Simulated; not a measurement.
**From PBE to G0W0: MoSSe/MoSSe (bilayer of trigonal-prismatic sheets)**

Aim: the quasiparticle gap of MoSSe/MoSSe (bilayer of trigonal-prismatic sheets), starting from PBE.

Calculated with an electronic-structure code; PBE, then G0W0 on it, plane waves, PAW.

## Step 1: Starting point

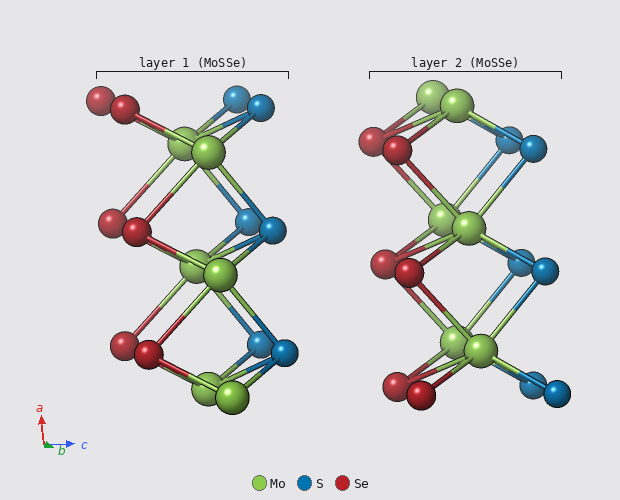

The starting structure, seen from the side, with the c axis across the page (molybdenum green, sulfur blue, selenium red). 3×2×1 cells are drawn.

The cell holds 6 atoms: 2 Mo, 2 S and 2 Se. Its edges and angles: a = 3.214 Å, b = 3.214 Å, c = 42.100 Å, α = 90.0°, β = 90.0°, γ = 120.0°. Regions: layer 1 (MoSSe), 3 atoms (1 Mo, 1 S and 1 Se); layer 2 (MoSSe), 3 atoms (1 Mo, 1 S and 1 Se). Vacuum lies along c.

The structure was relaxed with PBE-D3(BJ). The runs that relaxed it are not among those shown. The Coulomb interaction is cut off across the vacuum.

## Step 2: The PBE band structure

The cheap functional maps the bands first; the places of the edges decide which points the dearer methods must see.

This step: DFT, PBE, plane waves, PAW; PAW set soft_1.

input.yaml reads:

```yaml
crystal:
  lattice:
    - [3.2141759517, 0.0, 0.0]
    - [-1.6070879759, 2.7835580264, 0.0]
    - [0.0, 0.0, 42.1]
  atoms:
    - { symbol: Mo, position: [0.3333333333, 0.6666666667, 0.4283084347] }
    - { symbol: S, position: [0.6666666667, 0.3333333333, 0.4647256237] }
    - { symbol: Se, position: [0.6666666667, 0.3333333333, 0.3877092541] }
    - { symbol: Mo, position: [0.6666666667, 0.3333333333, 0.5758482621] }
    - { symbol: S, position: [0.3333333333, 0.6666666667, 0.6122907459] }
    - { symbol: Se, position: [0.3333333333, 0.6666666667, 0.5352628189] }
  periodic: [true, true, false]
kpoints:
  mp_grid: { grid: [9, 9, 1] }
  band_path:
    path:
      - [0, 0, 0]
      - [0.5, 0, 0]
      - [0.3333333333333, 0.3333333333333, 0]
      - [0, 0, 0]
    npoints: 10
hamiltonian:
  xc: pbe
  pseudopotentials: { kind: paw, paw: { folder: soft_1 } }
scf:
  occupations: { method: fermi_dirac, width: 0.02 }
  n_extra_bands: 6
output:
  eigenvalues: true
  write_density: true
  write_potential: true
  elf: true
  volumetric_format: npy
```

Launch:

```sh
$ dft run input.yaml --threads 4 --pin off --max-ram 17510MiB --backend cpu --events-out ev --progress --plain --runs-dir out
```

Numbers of over 12 decimals in the logs are rounded to 6 here.

The log of the run:

```text
scf.n_extra_bands = 6 over 36 filled bands (N_el = 72.0): the run solves 42 bands
Engine: dft, x86_64-unknown-linux-gnu
Pseudopotentials: kind: paw
Pseudopotential: Mo, paw, valence charge 14, recommended cutoff 420 eV (normal), soft_1/Mo.paw
Pseudopotential: S, paw, valence charge 6, recommended cutoff 420 eV (normal), soft_1/S.paw
Pseudopotential: Se, paw, valence charge 16, recommended cutoff 420 eV (normal), soft_1/Se.paw
Functional definition: PBE
  parameter kappa = 0.804
  parameter beta = 0.066725
  exchange = pbe_x(kappa = kappa, mu = beta*pi^2/3)
  correlation = pbe_c(beta = beta)
Crystal: 6 atoms, lattice volume = 376.662 Å³
Basis set: ecut = 420 eV, 7473 PW (Γ)
Bands: 42, of which v1, the nominal top of the filled ones, is band 36 counted from 1 (35 counted from 0)
Symmetry: 6 space group operations
Space group: P3m1 (ITA 156), of the structure as read, at distance tolerance 7.2e-5 Å
k-points: 12 of 81 (time reversal used)
Non-local potential: Mo, projectors of the file, l = 0: 3, l = 1: 2, l = 2: 2, l = 3: 1
Non-local potential: S, projectors of the file, l = 0: 2, l = 1: 2, l = 2: 1
Non-local potential: Se, projectors of the file, l = 0: 2, l = 1: 2, l = 2: 3, l = 3: 1
PAW form: soft (Blöchl's): semilocal exchange-correlation on the pseudo side does not see the compensation charge
PAW one-centre angular grid: Mo, 590 points (default); XC on 64 Gauss nodes
PAW one-centre angular grid: S, 110 points (default); XC on 64 Gauss nodes
PAW one-centre angular grid: Se, 590 points (default); XC on 64 Gauss nodes
Initial density: superposition of atomic densities (neutral atoms: chi_scale 0, normalization atom)
Initial wavefunctions: pseudopotential atomic-orbital guess
Functional: x = pbe(κ = 0.804, μ = 0.219515), c = pbe(β = 0.066725)
SCF iter   1: F=—  HF=-22661.420186 eV  |F-HF|=—  |Δ(HF+E_count)|=         —  Δρ=4.30e-2  dr2=1.09e1  ethr=3.10e-3  ⟨swp⟩=15.8  Hψ=3330  notcnv=0
preconditioner: auto → Resta (q_TF=auto, 2.071 Å⁻¹)  ε∞=2.9  [insulator: Δε(μ)=1.226 eV  Ē_g=8.349 eV  σ=0.020 eV  W_gap=1.00  n_scr=26 (ndim 8)  ℏωp=11.5 eV  f_vac=0.687  D(μ)=0.00/eV (n_scr^D=0)  ε∞_Penn≈2.9  vacuum switching on, ρ_ref=5.1e-3 e/Å³]
SCF iter   2: F=—  HF=-22660.088114 eV  |F-HF|=—  |Δ(HF+E_count)|=    1.33e0  Δρ=2.63e-2  dr2=8.81e0  ethr=3.10e-3  ⟨swp⟩=4.9  Hψ=1421  notcnv=0  defer=18
preconditioner: auto → LDOS  [insulator: Δε(μ)=0.080 eV  Ē_g=7.271 eV  σ=0.020 eV  W_gap=0.67  n_scr=26 (ndim 8)  ℏωp=11.5 eV  f_vac=0.688  D(μ)=1.08/eV (n_scr^D=8)  ε∞_Penn≈3.5  β→1.0]
SCF iter   3: F=—  HF=-22659.371574 eV  |F-HF|=—  |Δ(HF+E_count)|=   7.17e-1  Δρ=1.30e-2  dr2=2.93e0  ethr=3.10e-3  ⟨swp⟩=4.8  Hψ=1152  notcnv=0  defer=15
SCF iter   4: F=—  HF=-22659.105849 eV  |F-HF|=—  |Δ(HF+E_count)|=   2.66e-1  Δρ=6.45e-3  dr2=1.14e0  ethr=3.10e-3  ⟨swp⟩=4.1  Hψ=985  notcnv=0  defer=14
SCF iter   5: F=—  HF=-22658.999183 eV  |F-HF|=—  |Δ(HF+E_count)|=   1.07e-1  Δρ=2.97e-3  dr2=1.16e-1  ethr=1.58e-3  ⟨swp⟩=4.1  Hψ=936  notcnv=0  defer=15
SCF iter   6: F=—  HF=-22658.999976 eV  |F-HF|=—  |Δ(HF+E_count)|=   7.93e-4  Δρ=1.84e-3  dr2=8.82e-2  ethr=1.61e-4  ⟨swp⟩=4.2  Hψ=928  notcnv=0  defer=16
SCF iter   7: F=—  HF=-22658.992416 eV  |F-HF|=—  |Δ(HF+E_count)|=   7.56e-3  Δρ=5.18e-4  dr2=5.76e-3  ethr=1.22e-4  ⟨swp⟩=2.8  Hψ=673  notcnv=0  defer=16
SCF iter   8: F=—  HF=-22658.992528 eV  |F-HF|=—  |Δ(HF+E_count)|=   1.12e-4  Δρ=2.50e-4  dr2=2.58e-4  ethr=8.01e-6  ⟨swp⟩=3.6  Hψ=1010  notcnv=0  defer=15
SCF iter   9: F=—  HF=-22658.992601 eV  |F-HF|=—  |Δ(HF+E_count)|=   7.31e-5  Δρ=1.69e-4  dr2=3.65e-4  ethr=3.58e-7  ⟨swp⟩=3.0  Hψ=1094  notcnv=0  defer=15
SCF iter  10: F=—  HF=-22658.992584 eV  |F-HF|=—  |Δ(HF+E_count)|=   1.75e-5  Δρ=7.44e-5  dr2=8.28e-5  ethr=3.58e-7  ⟨swp⟩=2.8  Hψ=795  notcnv=0  defer=15
SCF iter  11: F=—  HF=-22658.992571 eV  |F-HF|=—  |Δ(HF+E_count)|=   1.30e-5  Δρ=1.89e-5  dr2=1.95e-6  ethr=1.15e-7  ⟨swp⟩=2.9  Hψ=813  notcnv=0  defer=15
SCF iter  12: F=—  HF=-22658.992571 eV  |F-HF|=—  |Δ(HF+E_count)|=   2.34e-7  Δρ=6.06e-6  dr2=1.32e-7  ethr=2.71e-9  ⟨swp⟩=3.7  Hψ=1065  notcnv=0  defer=15
SCF iter  13: F=—  HF=-22658.992571 eV  |F-HF|=—  |Δ(HF+E_count)|=   7.70e-8  Δρ=2.72e-6  dr2=1.63e-7  ethr=1.39e-10  ⟨swp⟩=17.0  Hψ=2051  notcnv=0
SCF iter  14: F=—  HF=-22658.992571 eV  |F-HF|=—  |Δ(HF+E_count)|=  1.86e-10  Δρ=1.93e-6  dr2=1.08e-7  ethr=1.83e-10  ⟨swp⟩=2.7  Hψ=669  notcnv=0
SCF iter  15: F=-22658.992571 eV  HF=-22658.992571 eV  |F-HF|=1.46e-8  |Δ(HF+E_count)|=   9.16e-9  Δρ=1.08e-6  dr2=1.63e-8  ethr=1.39e-10  ⟨swp⟩=2.9  Hψ=940  notcnv=0
SCF 1 converged in 15 iterations: F = -22658.992571 eV  dr2 = 1.63e-8
  greatest PAW one-centre occupation: 1.000 electrons in one spin orbital (limit 2), on the Se atom at site 5 (counted from 0), in its partial waves of l = 2
NSCF: frozen V_eff on 31 k-points
WARN: The output density's exchange-correlation potential varies sharply where the density is thin. Do not read a vacuum level from v_tot or v_xc, or from such a field of the output density. On a cell that repeats whose density bears no net charge and no dipole along the vacuum's axis use v_es (v_loc + v_h of the components); under efield.dipole_correction with no amplitude use v_es + v_field, which holds any externa [...]
SCF converged after 15 iterations
Free energy (F): -22658.992571 eV
Harris-Foulkes:  -22658.992571 eV  (|F-HF|=1.46e-8)
Internal energy: -22658.992571 eV  (E = F + TS)
E sigma→0 (E₀):  -22658.992571 eV
Fermi energy:    -4.709734 eV
--- Per-component energies (eV) ---
  E_band       = -2194.196051
  E_kinetic    = 1279.732116
  E_local      = -357213.883541  (includes V_loc(G=0)·N_el)
  E_nonlocal   = -343.194281
  E_hartree    = 177792.495396
  E_xc         = -702.109488
  E_vxc        = -787.895059  (∫ρ·V_xc dr)
  E_paw        = -11900.362867  (= ΣΔE_a)
  E_vpaw       = -713.942283  (= ΣTr[D̂ρ^β])
  E_aug_tail   = -0.000641  (compensation charges beyond the density's cutoff)
  E_ewald      = 168428.330734
  E_smearing   = -0.000000  (= −TS)
  E_closure    = -0.000000  (closes the sum)
  Σ components = -22658.992571   (vs F -22658.992571, Δ=0.00e0)
--- Band table (eV; the first three rows and the last of 12) ---
  k-point 0: bands = [... 32 lower, -6.4422, -6.4422, -5.7636, -5.1388, -3.0794, -3.0794, -2.7202, -2.7202, ... 2 higher]
  k-point 1: bands = [... 32 lower, -6.6693, -6.4800, -5.7595, -5.3573, -3.3961, -3.1960, -3.0531, -2.7163, ... 2 higher]
  k-point 2: bands = [... 32 lower, -6.7752, -6.7067, -6.3549, -5.8543, -3.9840, -3.4712, -3.3850, -2.8816, ... 2 higher]
  k-point 11: bands = [... 32 lower, -7.9258, -7.4354, -5.9520, -5.3112, -4.2611, -3.6187, -3.2704, -2.5695, ... 2 higher]
```

Elapsed: 11 s, on 4 threads of Intel Xeon Platinum 8375C at 2.90GHz (Ice Lake), shared host; peak memory 0.89 GiB.

The column dr2 measures how far the density is from self-consistency, as an energy; F and HF (Harris–Foulkes) agree once it is small.

Numbers from this step:

- filled bands: 36
- gap: 0.8709 eV
- valence top at: Γ
- conduction bottom at: k = (0.167, 0.167, 0.000)
- least direct gap: 1.050 eV
- cell height: 42.1 Å
- thickness between outer atoms: 9.455 Å
- ionisation potential (top face): 5.840 eV
- electron affinity (top face): 4.969 eV

The gap is indirect, with the least direct gap 0.18 eV higher.

The electronic bands at the labelled points (eV, zero at the top of the highest nominally filled band):

```
point  band 33  band 34  band 35  band 36  band 37  band 38  band 39  band 40
    Γ    -1.30    -1.30    -0.62     0.00     2.06     2.06     2.42     2.42
    M    -1.50    -1.47    -0.85    -0.81     1.39     1.77     2.03     2.46
    K    -2.79    -2.30    -0.81    -0.17     0.88     1.52     1.87     2.57
    Γ    -1.30    -1.30    -0.62     0.00     2.06     2.06     2.42     2.42
```

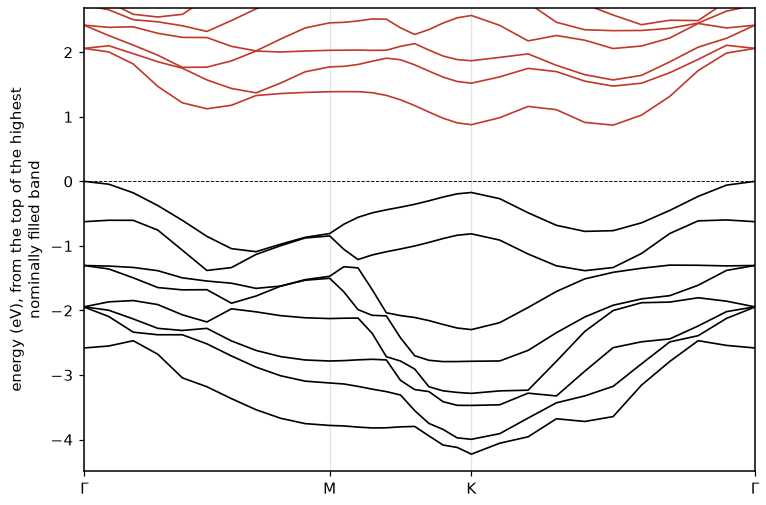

Electronic bands along the path; lines of filled and empty bands in two colours.

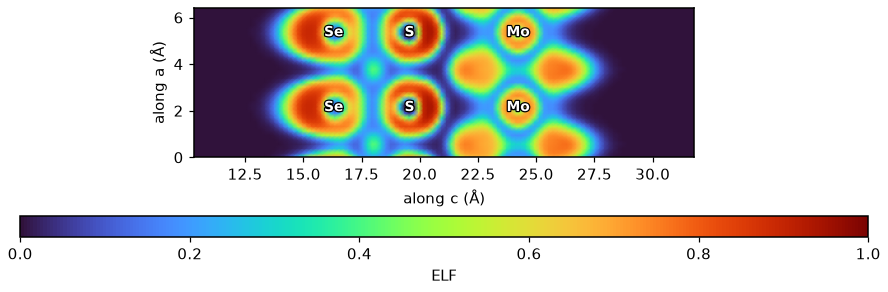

ELF in the ca plane at fractional y = 0.333, with atoms of S and Se and Mo within 0.2 Å of it. It is the smooth field of the valence electrons, not physical close to the nuclei. The far vacuum is left out of the map.

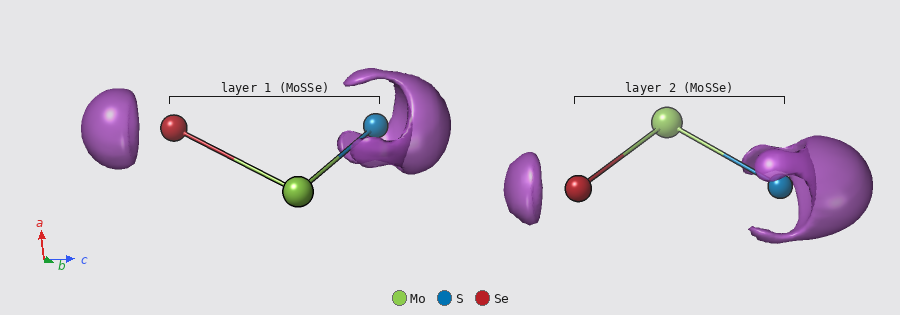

Surface of ELF = 0.85.

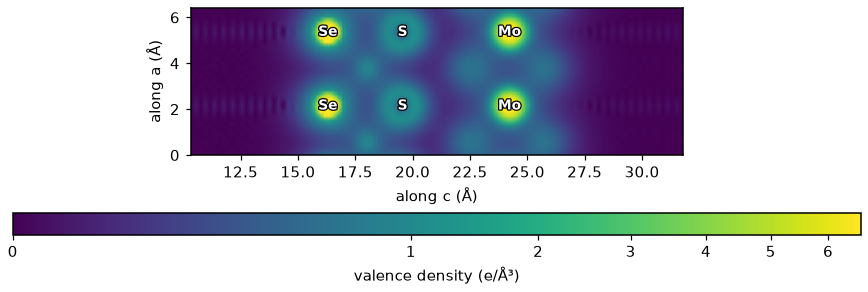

Valence density in the ca plane at fractional y = 0.333, with atoms of S and Se and Mo within 0.2 Å of it. It is the smooth field of the valence electrons, not physical close to the nuclei. The colour scale is stretched toward low values. The far vacuum is left out of the map.

## Step 3: The quasiparticle correction

G0W0 replaces the xc potential by the self-energy, built once from these orbitals. Only a window of levels is corrected, while the sums run over the empty bands that the input names. This step takes PAW set soft_1 files.

This step: G0W0 on PBE, plane waves, PAW; PAW set soft_1.

input.yaml, the sections that differ from step 2:

```yaml
kpoints:
  mp_grid: { grid: [6, 6, 1] }
scf:
  occupations: { method: fixed }
  convergence: { dr2_threshold: 1.0e-10 }
gw:
  n_empty_bands: 555
  ecut_chi: 75.0
  qp_bands: [v2, c2]
  qp_kpoints: band_edges
  screening: { model: contour_deformation }
# crystal, hamiltonian: as in step 2
# output: removed
```

The log of the run:

```text
[...]
Crystal: 6 atoms, lattice volume = 376.662 Å³
Basis set: ecut = 420 eV, 7473 PW (Γ)
Bands: 44, of which v1, the nominal top of the filled ones, is band 36 counted from 1 (35 counted from 0)
Symmetry: 6 space group operations
[...]
k-points: 7 of 36 (time reversal used)
[...]
SCF iter   1: F=—  HF=-22661.414430 eV  |F-HF|=—  |Δ(HF+E_count)|=         —  Δρ=4.30e-2  dr2=1.09e1  ethr=3.10e-3  ⟨swp⟩=7.0  Hψ=1485  notcnv=0  defer=36
[...]
SCF iter  17: F=-22658.991996 eV  HF=-22658.991996 eV  |F-HF|=0.00e0  |Δ(HF+E_count)|=  6.55e-11  Δρ=6.30e-8  dr2=6.92e-11  ethr=1.00e-12  ⟨swp⟩=18.6  Hψ=1596  notcnv=0
SCF 1 converged in 17 iterations: F = -22658.991996 eV  dr2 = 6.92e-11
[...]
NSCF: frozen V_eff on 7 k-points
WARN: eigensolver did not converge (k=2): 2 band(s) unlocked after 6 eigensolves, warm-restarted (20 sweeps on the last) at ethr=1.03e-11 eV (storage-precision floor; scheduled 1.00e-12 eV) (lowest unlocked band 594, counted from 0; max residual 5.48e-5 eV among the unlocked bands, 5.48e-5 eV over every band; other slots of this pass that fall short are told together in one closing line; warning suppressed until the next SCF loop or pass starts)
G₀W₀ screening: q 1/7
[... further progress lines ...]
SCF converged after 17 iterations
Free energy (F): -22658.991996 eV
[...]
Internal energy: -22658.991996 eV  (E = F + TS)
E sigma→0 (E₀):  -22658.991996 eV
Fermi energy:    -5.139091 eV
[...]
--- Band table (eV; the first three rows and the last of 7) ---
  k-point 0: bands = [... 32 lower, -6.4427, -6.4427, -5.7633, -5.1391, -3.0772, -3.0772, -2.7168, -2.7168, ... 4 higher]
  k-point 1: bands = [... 32 lower, -6.8160, -6.5513, -5.9857, -5.5873, -3.7660, -3.3193, -3.2482, -2.8881, ... 4 higher]
  k-point 2: bands = [... 32 lower, -6.9748, -6.7812, -6.3354, -6.2313, -3.8647, -3.7487, -3.1733, -3.1028, ... 4 higher]
  k-point 6: bands = [... 32 lower, -7.9248, -7.4358, -5.9483, -5.3105, -4.2590, -3.6195, -3.2684, -2.5659, ... 4 higher]
--- G₀W₀: contour deformation, 7 samples at zero and on the imaginary axis and 1 off it, 36 q-points, 555 empty bands' worth ---
  eigenvalues of the whole cell's RPA ε∞ on this k-mesh (on a slab, of 1 + 4πα/V) = 1.2518, 5.5294, 5.5294; static W/v taken at q = 0 is 0.340976
  band pass: the eigensolver left bands unlocked in 1 slot; of largest residual, k=2: 1 band unlocked, the lowest band 595 (counted from 1), max residual 5.48e-5 eV over all its bands; `*` marks the rows of those k-points, and any row can be off: every row's sums read bands of every k-point
  gw.qp_kpoints: band_edges: 7 of 7 stored k-points solved, in 1 pass; an edge of the gap read off the rows below is read off those points alone
    ik  band        ε_KS         Σx   Σc(E_QP)       V_xc       Z   E_QP_lin       E_QP  E_QP is
     0    35     -5.7633   -18.4110     1.2275   -17.1228  0.7235    -5.8240    -5.8239  root
     0    36     -5.1391   -19.2076     0.7687   -18.4966  0.7256    -5.0814    -5.0813  root
     0    37     -3.0772   -13.8656    -4.0220   -18.4980  0.7214    -2.4550    -2.4668  root
     0    38     -3.0772   -13.8656    -4.0220   -18.4980  0.7214    -2.4550    -2.4668  root
     1    35     -5.9857   -18.6666     1.4448   -17.1253  0.7296    -6.0824    -6.0821  root
     1    36     -5.5873   -19.0997     1.1394   -17.9819  0.7176    -5.5657    -5.5657  root
     1    37     -3.7660   -13.4647    -3.7470   -17.7494  0.7305    -3.2197    -3.2283  root
     1    38     -3.3193   -14.0028    -4.0501   -18.6646  0.7291    -2.6968    -2.7076  root
     2    35     -6.3354   -19.2621     1.7937   -17.3564  0.7246    -6.4477    -6.4474  root *
     2    36     -6.2313   -18.6926     1.4193   -17.2420  0.7121    -6.2627    -6.2626  root *
     2    37     -3.8647   -14.1776    -3.9965   -18.7657  0.7214    -3.2622    -3.2731  root *
     2    38     -3.7487   -15.3637    -4.0126   -20.0358  0.7154    -3.0753    -3.0892  root *
     3    35     -5.9844   -18.4984     1.7933   -16.5104  0.7343    -6.1801    -6.1792  root
     3    36     -5.9480   -17.9465     1.3445   -16.4766  0.7257    -6.0738    -6.0734  root
     3    37     -3.7465   -16.6218    -4.3880   -21.7813  0.7067    -2.9543    -2.9750  root
     3    38     -3.3635   -15.3795    -4.5561   -20.6085  0.7026    -2.6703    -2.6905  root
     4    35     -6.4738   -18.7005     1.9323   -16.5825  0.7255    -6.6605    -6.6595  root
     4    36     -5.9033   -19.3790     1.4574   -17.9098  0.7163    -5.9150    -5.9150  root
     4    37     -4.2651   -13.6140    -3.5774   -17.7165  0.7327    -3.7331    -3.7400  root
     4    38     -3.6622   -13.8895    -3.9140   -18.4110  0.7329    -3.0448    -3.0546  root
     5    35     -6.3307   -19.0171     1.0450   -17.9960  0.7228    -6.3068    -6.3068  root
     5    36     -5.6956   -18.9969     1.0236   -18.0013  0.7218    -5.6676    -5.6676  root
     5    37     -3.8873   -15.1061    -3.9023   -19.6322  0.7179    -3.2516    -3.2635  root
     5    38     -3.3359   -15.5927    -4.4037   -20.6842  0.7066    -2.6307    -2.6482  root
     6    35     -5.9483   -19.0676     0.5515   -18.6193  0.7231    -5.8453    -5.8450  root
     6    36     -5.3105   -19.0386     0.5263   -18.6215  0.7231    -5.2015    -5.2013  root
     6    37     -4.2590   -16.0327    -3.7548   -20.4645  0.7179    -3.5692    -3.5820  root
     6    38     -3.6195   -16.0306    -3.7641   -20.4767  0.7171    -2.9247    -2.9374  root
```

Run time: 9 min. Hardware: 4 threads; peak memory 7 GiB.

Numbers from this step:

| Quantity | Value |
| --- | --- |
| bands summed | 591 |
| plane waves in the screening matrix | 539 |
| q-points in the mesh | 36 |
| G0W0 gap on the mesh | 1.341 eV |
| k of the valence top | 0, 0, 0 |
| k of the conduction bottom | 0.1667, 0.1667, 0 |
| starting gap on the mesh | 0.8740 eV |
| Z at the valence top | 0.7256 |
| Z at the conduction bottom | 0.7327 |
| least direct G0W0 gap on the computed points | 1.619 eV |

The gap on the mesh goes from 0.87 eV to 1.34 eV, a correction of +0.47 eV. Between the two edge states, bare exchange in place of the xc potential would open the gap by 4.81 eV, and correlation takes back 4.35 eV.

(Part 1 of 2 ends here.)

[Paths, hosts, dates, memory and timing lines, banners, echoed tables and standing remarks are left out of the program output.]

[Logs are printed without paths, hosts, clocks, repeated set-up lines and the standing remarks that a program may print on its own settings, such as how far it seeks lower states.]

[Runs of the session that timed out or met a known fault of the program may be left out.]

[Cells called generated may have been cut or substituted from an entry of the Crystallography Open Database or the Materials Project.]

[Hosts, paths, dates, database ids (printed as entryN), source tags and the programs' standing remarks are cut or masked in the printed files.]
